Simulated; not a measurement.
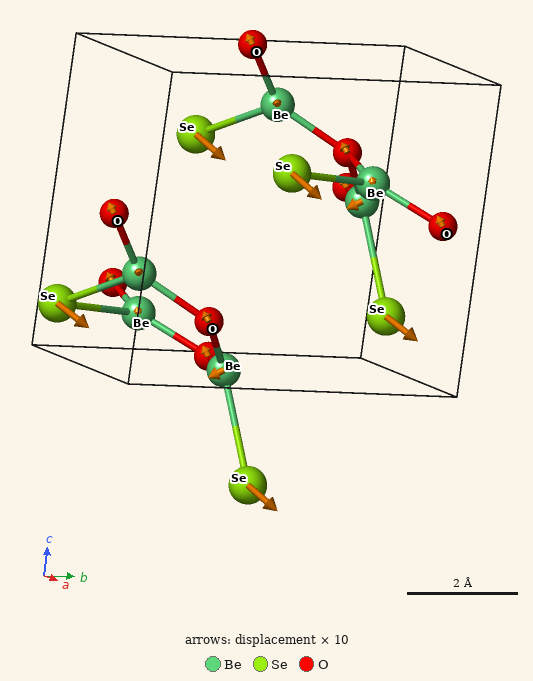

A relaxation of a crystal of Be3SeO2 (a generated structure, set up in P1) (coarse preliminary run). The starting structure is drawn; orange arrows show the displacements (the part carried along by the change of the cell is left out), magnified 10 times.

The picture is a ball-and-stick view of the cell of the calculation, seen slightly off an axis.

Computed with DFT PBE, scalar-relativistic, plane waves, PAW. (plane-wave cutoff 420 eV; k-point mesh 4 × 4 × 4; occupations gaussian; smearing width 0.1 eV; no spin polarisation; cell and atoms relaxed; force threshold 0.04 eV/Å; at most 70 steps)

> Describe the change and its energy.

The atom that moves furthest relative to the cell is a Se atom (0.075 Å along [1 1 −1]). By element the largest moves are Se 0.075 Å, Be 0.033 Å, O 0.023 Å. Cell: a 4.880 → 4.860 Å (−0.4 %), b 6.009 → 6.223 Å (+3.6 %), c 6.500 → 6.426 Å (−1.1 %), α 84.8° → 83.4°, β 69.8° → 68.6°, γ 68.3° → 67.9°. Volume +0.9 %. Some distances before and after: Be–Se 2.198 → 2.194 Å. The space group stays Cm (No. 8). The energy falls by 2.5 meV per atom in 2 accepted moves (3 points after the start). Largest force component: 0.12 eV/Å at the start, 0.031 eV/Å at the end. The pressure goes from 0.05 to 0.06 GPa. The SCF was repeated once at an unchanged geometry on a basis and grid sized afresh for the cell, which shifted the energy by 0.7 meV per atom at most. Cost: 53 s on 1 thread of Intel(R) Xeon(R) 6975P-C (Granite Rapids), with other jobs on the host, peak memory 0.56 GiB.
